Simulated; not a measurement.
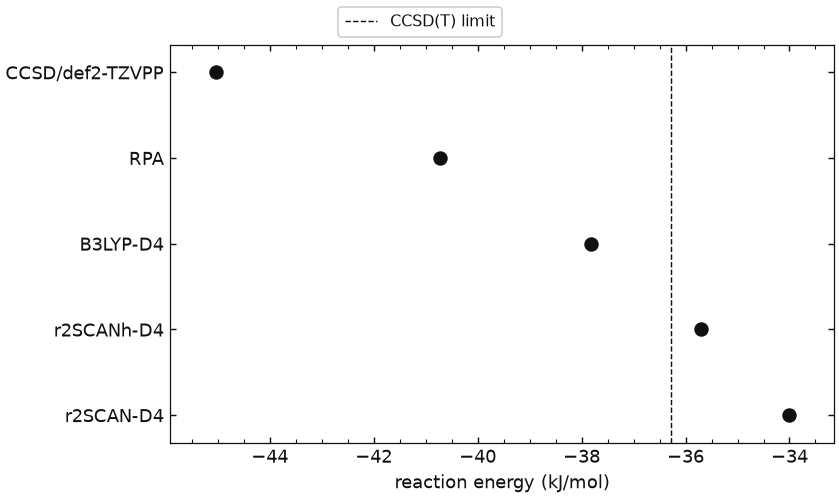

Electronic reaction energy of C₃H₈AlCl (C[CH](C)[AlH][Cl]) + H₂ ([H][H]) → AlH₂Cl ([AlH2][Cl]) + C₃H₈ (CCC) (SMILES in brackets) at several levels (functionals in def2-TZVPP unless a basis is named), isolated molecules at PBE0-D4 triple-zeta geometries, minima by their frequencies, no zero-point or thermal terms. The line is frozen-core CCSD(T) at the basis limit (MP2 extrapolated from triple and quadruple zeta, plus CCSD(T) less MP2 in a smaller set). RPA holds a correlation term that converges slowly with the basis, so part of the distance to the limit is basis error. The distance of CCSD/def2-TZVPP to the limit includes basis error.

Q: What range do the values span, the line included?

A: From −45.0 kJ/mol (CCSD/def2-TZVPP) to −34.0 kJ/mol (r2SCAN-D4).

Q: Give the values.

A:
| level | kJ/mol | less CCSD(T) limit |
| --- | --- | --- |
| CCSD/def2-TZVPP | −45.0 | −8.8 |
| RPA | −40.7 | −4.4 |
| B3LYP-D4 | −37.8 | −1.5 |
| r2SCANh-D4 | −35.7 | 0.6 |
| r2SCAN-D4 | −34.0 | 2.3 |
| CCSD(T) limit | −36.3 | 0.0 |

Known limits of this run: one conformer of each flexible molecule.
